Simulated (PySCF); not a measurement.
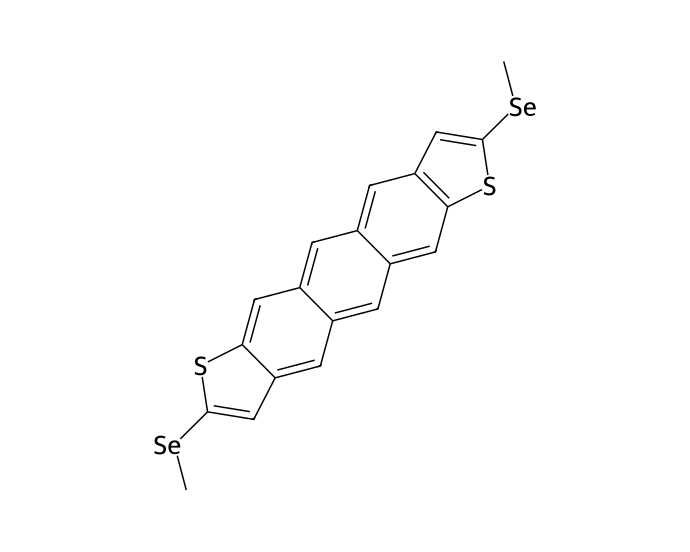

Computed geometry: GFN2-xTB optimisation. No frequency run is at hand to confirm it as a minimum. Properties computed with LC-wPBE/def2-SVP in dimethylsulfoxide (IEF-PCM) (PySCF 2.14.0). Excitations: vertical, Tamm–Dancoff approximation.

Q: What is the dipole moment?

A: 1.89 D.

Q: What is the brightest of the 8 lowest singlets?

A: 4.57 eV.

Q: Give the LUMO energy (Kohn–Sham orbital) at this level.

A: −0.55 eV.

Q: Give the lowest vertical singlet excitation at this level.

A: 3.31 eV.

The geometry is semi-empirical. Around Se such bond lengths and angles can be off by a tenth of an ångström or more and by several degrees, and values that hang on the shape move with them.

The PySCF run behind this (38 atoms in its input) took 1.7 min of wall time on 2 threads of Arm Neoverse N1, with a peak memory of 1.5 GiB. The host was shared with other jobs, which can slow a run.
